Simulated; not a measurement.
# Ga2SbP: how the settings move a single-point run

Aim: see which settings change the result for Ga2SbP, by how much, and at what cost. The cell is built on a prototype (ordering on zincblende) and needn't be the phase found in nature.

Method: reference: DFT, PBE, plane waves, PAW.

3 further runs of the same task are left out: 2 for a known fault of the program, 1 that didn't finish.

## 1. The structure to begin with

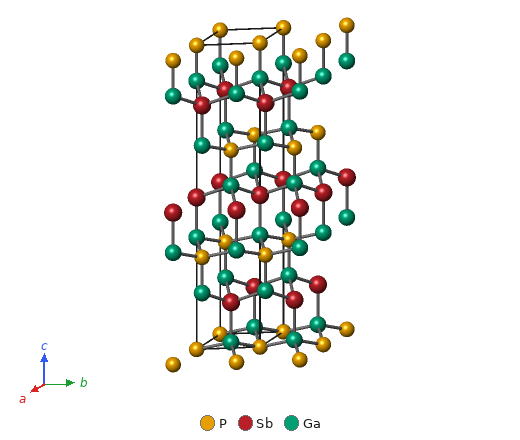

Start, viewed slightly off an axis; phosphorus amber, antimony red, gallium teal. 2×2×1 cells are drawn. Atoms on the faces are drawn again on the opposite ones. The cell drawn here is the conventional one.

Structure file:

```cif
data_structure
_symmetry_space_group_name_H-M 'R3m:H'
_symmetry_Int_Tables_number 160
_cell_length_a 4.1004
_cell_length_b 4.1004
_cell_length_c 20.1357
_cell_angle_alpha 90.000
_cell_angle_beta 90.000
_cell_angle_gamma 120.000
_cell_volume 293.19
loop_
_atom_site_label
_atom_site_type_symbol
_atom_site_symmetry_multiplicity
_atom_site_Wyckoff_symbol
_atom_site_fract_x
_atom_site_fract_y
_atom_site_fract_z
_atom_site_occupancy
P1 P 3 a 0.66667 0.33333 0.33302 1
Sb1 Sb 3 a 0.33333 0.66667 0.16626 1
Ga1 Ga 3 a 0.33333 0.66667 0.03468 1
Ga2 Ga 3 a 0.66667 0.33333 0.21603 1
```

## 2. Baseline

The input, input.yaml:

```yaml
crystal:
  lattice:
    - [2.0502117293, 1.1836902938, 6.7118848941]
    - [-2.0502117293, 1.1836902938, 6.7118848941]
    - [0.0, -2.3673805876, 6.7118848941]
  atoms:
    - { symbol: P, position: [0.0003103518, 0.0003103518, 0.0003103518] }
    - { symbol: Sb, position: [0.5004053679, 0.5004053679, 0.5004053679] }
    - { symbol: Ga, position: [0.6319830142, 0.6319830142, 0.6319830142] }
    - { symbol: Ga, position: [0.1173012661, 0.1173012661, 0.1173012661] }
kpoints:
  mp_grid: { grid: [6, 6, 6] }
hamiltonian:
  xc: pbe
scf:
  occupations: { method: fermi_dirac, width: 0.02 }
  n_extra_bands: 5
output:
  forces: true
  stress: true
  eigenvalues: true
  write_density: true
  write_potential: true
  elf: true
  volumetric_format: npy
```

The run is started by

```
$ dft run input.yaml --threads 4 --pin off --max-ram 3686MiB --backend cpu --events-out ev --progress --plain --runs-dir out
```

The program printed (excerpt; [...] marks lines left out):

```text
Warning: RAYON_NUM_THREADS=4 ignored (pool sized by the plan → 4); use --threads N
[...]
scf.n_extra_bands = 5 over 23 filled bands (N_el = 46.0): the run solves 28 bands
[...]
Pseudopotentials: kind: paw
Pseudopotential: P, paw, valence charge 5, recommended cutoff 420 eV (normal), P.paw
Pseudopotential: Sb, paw, valence charge 15, recommended cutoff 420 eV (normal), Sb.paw
Pseudopotential: Ga, paw, valence charge 13, recommended cutoff 420 eV (normal), Ga.paw
Functional definition: PBE
[...]
Crystal: 4 atoms, lattice volume = 97.731 Å³
Basis set: ecut = 420 eV, 1901 PW (Γ), FFT grids on a1−a2, a2, −a2+a3, exchange–correlation on 60×96×60 points (8 copies of the dense FFT grid, shifted against one another)
Bands: 28, of which v1, the nominal top of the filled ones, is band 23 counted from 1 (22 counted from 0)
Symmetry: 6 space group operations
Space group: R3m (ITA 160), of the structure as read, at distance tolerance 4.6e-5 Å
k-points: 32 of 216 (time reversal used)
[...]
SCF iter   1: F=—  HF=-14807.022231 eV  |F-HF|=—  |Δ(HF+E_count)|=         —  Δρ=2.08e-3  dr2=1.42e-2  ethr=1.77e-3  ⟨swp⟩=7.2  Hψ=4350  notcnv=0
[...]
SCF iter   7: F=-14807.016434 eV  HF=-14807.016434 eV  |F-HF|=3.69e-8  |Δ(HF+E_count)|=   1.28e-6  Δρ=7.96e-6  dr2=5.78e-8  ethr=2.17e-10  ⟨swp⟩=14.9  Hψ=7084  notcnv=0
[...]
SCF converged after 7 iterations
Free energy (F): -14807.016434 eV
[...]
E sigma→0 (E₀):  -14807.016123 eV
Entropy (-TS):   -0.000622 eV (-0.156 meV/atom)
Fermi energy:    7.836875 eV
[...]
--- Forces (eV/Å), atoms counted from 1 ---
  atom   1  P      0.00000000     0.00000000    -0.08511937
  atom   2  Sb     0.00000000    -0.00000000     0.08861969
  atom   3  Ga    -0.00000000     0.00000000     0.08929595
  atom   4  Ga    -0.00000000    -0.00000000    -0.09280789
[...]
--- Stress (GPa, compression-positive) ---
        2.200246       0.000000       0.000000
        0.000000       2.200246      -0.000000
        0.000000      -0.000000       2.220317
  P = ⅓ Tr σ = 2.2069 GPa (22.069 kbar)
--- Band table (eV; the first three rows and the last of 32) ---
  k-point 0: bands = ["-20.8988", "-20.8950", "-20.8950", "-20.8690", "-20.8690", "-7.5845", "-7.5436", "-7.5436", "-7.4961", "-7.4961", "-7.2453", "-7.1987", "-7.1987", "-7.1400", "-7.1400", "-4.5592", "-2.6454", "0.9362", "5.9148", "5.9148", "7.2273", "7.4426", "7.9012", "7.9012", [...]
[...]
```

Wall time 3.5 s (4 threads of an Arm CPU, shared host); peak memory 0.42 GiB.

## 3. Variant: occupations.width 0.001

Edit input.yaml of step 2 so:

```diff
@@ -15,3 +15,3 @@
 scf:
-  occupations: { method: fermi_dirac, width: 0.02 }
+  occupations: { method: fermi_dirac, width: 0.001 }
   n_extra_bands: 5
@@ -21,5 +21 @@
   eigenvalues: true
-  write_density: true
-  write_potential: true
-  elf: true
-  volumetric_format: npy
```

The run is started by

```
$ dft run input.yaml --threads 4 --pin off --max-ram 3686MiB --backend cpu --events-out ev --progress --plain --runs-dir out
```

The program printed (excerpt; [...] marks lines left out):

```text
Warning: RAYON_NUM_THREADS=4 ignored (pool sized by the plan → 4); use --threads N
[...]
scf.n_extra_bands = 5 over 23 filled bands (N_el = 46.0): the run solves 28 bands
[...]
Pseudopotentials: kind: paw
Pseudopotential: P, paw, valence charge 5, recommended cutoff 420 eV (normal), P.paw
Pseudopotential: Sb, paw, valence charge 15, recommended cutoff 420 eV (normal), Sb.paw
Pseudopotential: Ga, paw, valence charge 13, recommended cutoff 420 eV (normal), Ga.paw
Functional definition: PBE
[...]
Crystal: 4 atoms, lattice volume = 97.731 Å³
Basis set: ecut = 420 eV, 1901 PW (Γ), FFT grids on a1−a3, a2−a3, a3, exchange–correlation on 60×60×96 points (8 copies of the dense FFT grid, shifted against one another)
Bands: 28, of which v1, the nominal top of the filled ones, is band 23 counted from 1 (22 counted from 0)
Symmetry: 6 space group operations
[...]
SCF iter   1: F=—  HF=-14807.021843 eV  |F-HF|=—  |Δ(HF+E_count)|=         —  Δρ=2.05e-3  dr2=1.33e-2  ethr=1.77e-3  ⟨swp⟩=7.2  Hψ=4351  notcnv=0
[...]
SCF iter  11: F=-14807.015938 eV  HF=-14807.015938 eV  |F-HF|=3.74e-8  |Δ(HF+E_count)|=   3.08e-8  Δρ=4.71e-6  dr2=4.37e-8  ethr=2.17e-10  ⟨swp⟩=8.9  Hψ=3950  notcnv=0
[...]
SCF converged after 11 iterations
Free energy (F): -14807.015938 eV
[...]
E sigma→0 (E₀):  -14807.015925 eV
Entropy (-TS):   -0.000025 eV (-0.006 meV/atom)
Fermi energy:    7.808521 eV
[...]
--- Forces (eV/Å), atoms counted from 1 ---
  atom   1  P      0.00000000     0.00000000    -0.08591455
  atom   2  Sb     0.00000000    -0.00000000     0.08986795
  atom   3  Ga    -0.00000000     0.00000000     0.09083977
  atom   4  Ga    -0.00000000    -0.00000000    -0.09480269
[...]
--- Stress (GPa, compression-positive) ---
        2.203176       0.000000       0.000000
        0.000000       2.203176      -0.000000
        0.000000      -0.000000       2.221397
  P = ⅓ Tr σ = 2.2093 GPa (22.093 kbar)
--- Band table (eV; the first three rows and the last of 32) ---
[... band rows left out ...]
[...]
```

Run time: 3.3 s. Hardware: 4 threads of an Arm CPU, shared host; peak memory 0.4 GiB.

Changing the smearing hardly moves the energy: 0.0 meV/atom.

## 4. The same system, input altered

Edit input.yaml of step 2 so:

```diff
@@ -16,3 +16,3 @@
   occupations: { method: fermi_dirac, width: 0.02 }
-  n_extra_bands: 5
+  n_extra_bands: 0
 output:
@@ -21,5 +21 @@
   eigenvalues: true
-  write_density: true
-  write_potential: true
-  elf: true
-  volumetric_format: npy
```

The run is started by

```
$ dft run input.yaml --threads 4 --pin off --max-ram 3686MiB --backend cpu --events-out ev --progress --plain --runs-dir out
```

The program printed:

```text
Error: inconsistent input (scf.n_extra_bands, scf.occupations.method): n_bands = 23 leaves no empty band above the 23 bands per channel that the deck's 46 electrons occupy, and the occupations search for the Fermi level (a smearing at a finite width, or tetrahedra): a level found among occupied bands alone can fill a metal as an insulator; raise scf.n_extra_bands until at least 24 bands are solved (omitted, it auto-derives to 28) (see scf.n_extra_bands in the input reference)
```

Wall time 0.04 s (4 threads, shared host); peak memory 0.08 GiB.

## 5. What went wrong

The run ended at the input check. It says: «inconsistent input (scf.n_extra_bands, scf.occupations.method): n_bands = 23 leaves no empty band above the 23 bands per channel that the deck's 46 electrons occupy ...»

In the input, scf.n_extra_bands is 0. Too few bands are solved: occupations with a smearing or a moment need empty bands above the filled ones.

The cure: set scf.n_extra_bands to 5.

## 6. Variant: occupations.method methfessel_paxton, occupations.width 0.2

Edit input.yaml of step 2 so:

```diff
@@ -15,3 +15,3 @@
 scf:
-  occupations: { method: fermi_dirac, width: 0.02 }
+  occupations: { method: methfessel_paxton, width: 0.2 }
   n_extra_bands: 5
@@ -21,5 +21 @@
   eigenvalues: true
-  write_density: true
-  write_potential: true
-  elf: true
-  volumetric_format: npy
```

The run is started by

```
$ dft run input.yaml --threads 4 --pin off --max-ram 3686MiB --backend cpu --events-out ev --progress --plain --runs-dir out
```

The program printed (excerpt; [...] marks lines left out):

```text
Warning: RAYON_NUM_THREADS=4 ignored (pool sized by the plan → 4); use --threads N
[...]
scf.n_extra_bands = 5 over 23 filled bands (N_el = 46.0): the run solves 28 bands
[...]
Pseudopotentials: kind: paw
Pseudopotential: P, paw, valence charge 5, recommended cutoff 420 eV (normal), P.paw
Pseudopotential: Sb, paw, valence charge 15, recommended cutoff 420 eV (normal), Sb.paw
Pseudopotential: Ga, paw, valence charge 13, recommended cutoff 420 eV (normal), Ga.paw
Functional definition: PBE
[...]
Crystal: 4 atoms, lattice volume = 97.731 Å³
Basis set: ecut = 420 eV, 1901 PW (Γ), FFT grids on a1−a3, a2−a3, a3, exchange–correlation on 60×60×96 points (8 copies of the dense FFT grid, shifted against one another)
Bands: 28, of which v1, the nominal top of the filled ones, is band 23 counted from 1 (22 counted from 0)
Symmetry: 6 space group operations
[...]
SCF converged after 10 iterations
Stability not checked: this state was not tested for a lower state beside it, because cold or Methfessel-Paxton smearing, or corrected tetrahedra, fill the levels in a way that the test cannot read (fill_not_monotonic; see scf.lower_state_search)
Free energy (F): -14807.016772 eV
[...]
E sigma→0 (E₀):  -14807.016521 eV
Entropy (-TS):   -0.001003 eV (-0.251 meV/atom)
Fermi energy:    7.839805 eV
[...]
--- Forces (eV/Å), atoms counted from 1 ---
  atom   1  P      0.00000000     0.00000000    -0.08909167
  atom   2  Sb     0.00000000    -0.00000000     0.08863479
  atom   3  Ga    -0.00000000     0.00000000     0.09304927
  atom   4  Ga    -0.00000000     0.00000000    -0.09259347
[...]
--- Stress (GPa, compression-positive) ---
        2.202081       0.000000       0.000000
        0.000000       2.202081      -0.000000
        0.000000      -0.000000       2.217642
  P = ⅓ Tr σ = 2.2073 GPa (22.073 kbar)
--- Band table (eV; the first three rows and the last of 32) ---
[... band rows left out ...]
[...]
```

Wall time 3 s (4 threads of an Arm CPU, shared host); peak memory 0.4 GiB.

Changing the smearing hardly moves the energy: -0.1 meV/atom.

## 7. Variant: ecutwfc 900

Edit input.yaml of step 2 so:

```diff
@@ -21,5 +21,3 @@
   eigenvalues: true
-  write_density: true
-  write_potential: true
-  elf: true
-  volumetric_format: npy
+basis:
+  ecutwfc: 900
```

The run is started by

```
$ dft run input.yaml --threads 4 --pin off --max-ram 3686MiB --backend cpu --events-out ev --progress --plain --runs-dir out
```

The program printed (excerpt; [...] marks lines left out):

```text
Warning: RAYON_NUM_THREADS=4 ignored (pool sized by the plan → 4); use --threads N
[...]
scf.n_extra_bands = 5 over 23 filled bands (N_el = 46.0): the run solves 28 bands
[...]
Pseudopotentials: kind: paw
Pseudopotential: P, paw, valence charge 5, recommended cutoff 420 eV (normal), P.paw
Pseudopotential: Sb, paw, valence charge 15, recommended cutoff 420 eV (normal), Sb.paw
Pseudopotential: Ga, paw, valence charge 13, recommended cutoff 420 eV (normal), Ga.paw
Functional definition: PBE
[...]
Crystal: 4 atoms, lattice volume = 97.731 Å³
Basis set: ecut = 900 eV, 5973 PW (Γ), FFT grids on a1−a3, a2−a3, a3, exchange–correlation on 90×90×144 points (8 copies of the dense FFT grid, shifted against one another)
Bands: 28, of which v1, the nominal top of the filled ones, is band 23 counted from 1 (22 counted from 0)
Symmetry: 6 space group operations
[...]
SCF iter   1: F=—  HF=-14807.028046 eV  |F-HF|=—  |Δ(HF+E_count)|=         —  Δρ=2.20e-3  dr2=1.44e-2  ethr=1.77e-3  ⟨swp⟩=7.8  Hψ=4624  notcnv=0
[...]
SCF iter   7: F=-14807.021913 eV  HF=-14807.021913 eV  |F-HF|=7.33e-8  |Δ(HF+E_count)|=   1.17e-6  Δρ=5.93e-6  dr2=4.13e-8  ethr=2.17e-10  ⟨swp⟩=12.4  Hψ=5464  notcnv=0
[...]
SCF converged after 7 iterations
Free energy (F): -14807.021913 eV
[...]
E sigma→0 (E₀):  -14807.021602 eV
Entropy (-TS):   -0.000622 eV (-0.156 meV/atom)
Fermi energy:    7.836579 eV
[...]
--- Forces (eV/Å), atoms counted from 1 ---
  atom   1  P      0.00000000     0.00000000    -0.08508183
  atom   2  Sb     0.00000000    -0.00000000     0.08864658
  atom   3  Ga    -0.00000000     0.00000000     0.08903505
  atom   4  Ga    -0.00000000     0.00000000    -0.09259823
[...]
--- Stress (GPa, compression-positive) ---
        2.198658       0.000000       0.000000
        0.000000       2.198658      -0.000000
        0.000000      -0.000000       2.218477
  P = ⅓ Tr σ = 2.2053 GPa (22.053 kbar)
--- Band table (eV; the first three rows and the last of 32) ---
[... band rows left out ...]
[...]
```

It took 7.2 s on 4 threads of an Arm CPU, shared host; peak memory 0.68 GiB.

Changing the cutoff moves the energy by -1.4 meV/atom. More plane waves (900 against 420 eV) lower the energy, so the reference carries about that much basis error.

## 8. Variant: occupations.method gaussian, occupations.width 0.001

Edit input.yaml of step 2 so:

```diff
@@ -15,3 +15,3 @@
 scf:
-  occupations: { method: fermi_dirac, width: 0.02 }
+  occupations: { method: gaussian, width: 0.001 }
   n_extra_bands: 5
@@ -21,5 +21 @@
   eigenvalues: true
-  write_density: true
-  write_potential: true
-  elf: true
-  volumetric_format: npy
```

The run is started by

```
$ dft run input.yaml --threads 4 --pin off --max-ram 3686MiB --backend cpu --events-out ev --progress --plain --runs-dir out
```

The program printed (excerpt; [...] marks lines left out):

```text
Warning: RAYON_NUM_THREADS=4 ignored (pool sized by the plan → 4); use --threads N
[...]
scf.n_extra_bands = 5 over 23 filled bands (N_el = 46.0): the run solves 28 bands
[...]
Pseudopotentials: kind: paw
Pseudopotential: P, paw, valence charge 5, recommended cutoff 420 eV (normal), P.paw
Pseudopotential: Sb, paw, valence charge 15, recommended cutoff 420 eV (normal), Sb.paw
Pseudopotential: Ga, paw, valence charge 13, recommended cutoff 420 eV (normal), Ga.paw
Functional definition: PBE
[...]
Crystal: 4 atoms, lattice volume = 97.731 Å³
Basis set: ecut = 420 eV, 1901 PW (Γ), FFT grids on a1−a3, a2−a3, a3, exchange–correlation on 60×60×96 points (8 copies of the dense FFT grid, shifted against one another)
Bands: 28, of which v1, the nominal top of the filled ones, is band 23 counted from 1 (22 counted from 0)
Symmetry: 6 space group operations
[...]
SCF iter   1: F=—  HF=-14807.021835 eV  |F-HF|=—  |Δ(HF+E_count)|=         —  Δρ=2.05e-3  dr2=1.33e-2  ethr=1.77e-3  ⟨swp⟩=7.2  Hψ=4351  notcnv=0
[...]
SCF iter  15: F=-14807.015923 eV  HF=-14807.015923 eV  |F-HF|=1.59e-8  |Δ(HF+E_count)|=   6.50e-9  Δρ=3.27e-6  dr2=2.01e-8  ethr=2.17e-10  ⟨swp⟩=9.4  Hψ=3467  notcnv=0
[...]
SCF converged after 15 iterations
Free energy (F): -14807.015923 eV
[...]
E sigma→0 (E₀):  -14807.015918 eV
Entropy (-TS):   -0.000010 eV (-0.002 meV/atom)
Fermi energy:    7.807509 eV
[...]
--- Forces (eV/Å), atoms counted from 1 ---
  atom   1  P      0.00000000     0.00000000    -0.08606466
  atom   2  Sb     0.00000000    -0.00000000     0.09004134
  atom   3  Ga    -0.00000000     0.00000000     0.09114910
  atom   4  Ga    -0.00000000     0.00000000    -0.09510990
[...]
--- Stress (GPa, compression-positive) ---
        2.203542       0.000000       0.000000
        0.000000       2.203542      -0.000000
        0.000000      -0.000000       2.221708
  P = ⅓ Tr σ = 2.2096 GPa (22.096 kbar)
--- Band table (eV; the first three rows and the last of 32) ---
[... band rows left out ...]
[...]
```

Wall time 4 s (4 threads of an Arm CPU, shared host); peak memory 0.4 GiB.

Changing the smearing hardly moves the energy: +0.1 meV/atom.

## 9. Changed: ecutrho_ratio 8

Edit input.yaml of step 2 so:

```diff
@@ -17,2 +17,3 @@
   n_extra_bands: 5
+  max_iter: 58
 output:
@@ -21,5 +22,3 @@
   eigenvalues: true
-  write_density: true
-  write_potential: true
-  elf: true
-  volumetric_format: npy
+basis:
+  ecutrho_ratio: 8
```

The run is started by

```
$ dft run input.yaml --threads 4 --pin off --max-ram 3686MiB --backend cpu --events-out ev --progress --plain --runs-dir out
```

The program printed (excerpt; [...] marks lines left out):

```text
Warning: RAYON_NUM_THREADS=4 ignored (pool sized by the plan → 4); use --threads N
[...]
scf.n_extra_bands = 5 over 23 filled bands (N_el = 46.0): the run solves 28 bands
[...]
Pseudopotentials: kind: paw
Pseudopotential: P, paw, valence charge 5, recommended cutoff 420 eV (normal), P.paw
Pseudopotential: Sb, paw, valence charge 15, recommended cutoff 420 eV (normal), Sb.paw
Pseudopotential: Ga, paw, valence charge 13, recommended cutoff 420 eV (normal), Ga.paw
Functional definition: PBE
[...]
Crystal: 4 atoms, lattice volume = 97.731 Å³
Basis set: ecut = 420 eV, 1901 PW (Γ), FFT grids on a1−a3, a2−a3, a3, exchange–correlation on 80×80×144 points (8 copies of the dense FFT grid, shifted against one another)
Bands: 28, of which v1, the nominal top of the filled ones, is band 23 counted from 1 (22 counted from 0)
Symmetry: 6 space group operations
[...]
SCF iter   1: F=—  HF=-14807.022228 eV  |F-HF|=—  |Δ(HF+E_count)|=         —  Δρ=2.08e-3  dr2=1.42e-2  ethr=1.77e-3  ⟨swp⟩=7.2  Hψ=4343  notcnv=0
[...]
SCF iter   7: F=-14807.016427 eV  HF=-14807.016427 eV  |F-HF|=4.17e-8  |Δ(HF+E_count)|=   1.28e-6  Δρ=8.07e-6  dr2=5.96e-8  ethr=2.17e-10  ⟨swp⟩=10.2  Hψ=4453  notcnv=0
[...]
SCF converged after 7 iterations
Free energy (F): -14807.016427 eV
[...]
E sigma→0 (E₀):  -14807.016116 eV
Entropy (-TS):   -0.000622 eV (-0.156 meV/atom)
Fermi energy:    7.836875 eV
[...]
--- Forces (eV/Å), atoms counted from 1 ---
  atom   1  P      0.00000000     0.00000000    -0.08511919
  atom   2  Sb     0.00000000    -0.00000000     0.08861992
  atom   3  Ga    -0.00000000     0.00000000     0.08929871
  atom   4  Ga    -0.00000000     0.00000000    -0.09281043
[...]
--- Stress (GPa, compression-positive) ---
        2.200246       0.000000       0.000000
        0.000000       2.200246      -0.000000
        0.000000      -0.000000       2.220322
  P = ⅓ Tr σ = 2.2069 GPa (22.069 kbar)
--- Band table (eV; the first three rows and the last of 32) ---
[... band rows left out ...]
[...]
```

Run time: 3.8 s. Hardware: 4 threads of an Arm CPU, shared host; peak memory 0.45 GiB.

Changing the numerical grids hardly moves the energy: 0.0 meV/atom.

## 10. Side by side

```csv
run,ending,energy change,pressure (GPa),gap (eV),force (eV/Å),cycles,time
reference,converged,0,2.2,0.00,0.09,7,3.5 s
1: occupations.width 0.001,converged,0.0 meV/atom (σ→0),2.2,0.00,0.09,11,3.3 s
2: n_extra_bands 0,refused,-,-,-,-,-,0.04 s
"3: occupations.method methfessel_paxton, occupations.width 0.2",converged,-0.1 meV/atom (σ→0),2.2,0.00,0.09,10,3 s
4: ecutwfc 900,converged,-1.4 meV/atom,2.2,0.00,0.09,7,7.2 s
"5: occupations.method gaussian, occupations.width 0.001",converged,+0.1 meV/atom (σ→0),2.2,0.00,0.10,15,4 s
6: ecutrho_ratio 8,converged,0.0 meV/atom,2.2,0.00,0.09,7,3.8 s
```

Times don't compare one to one where runs were asked for different outputs or read a saved state (see the inputs); cycles may leave out searches for a lower state.

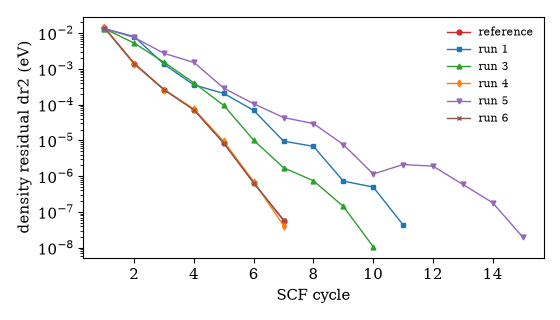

Residual by cycle in the longest SCF loop of each run; runs are numbered as in the table.

**Reading.** Semilocal functionals close small gaps, so the missing gap need not be the real solid's. Of the variants the dearest is «ecutwfc 900» (7.2 s), the cheapest «occupations.method methfessel_paxton, occupations.width 0.2» (3 s), on a shared host. 1 of the 6 altered inputs did not end normally.
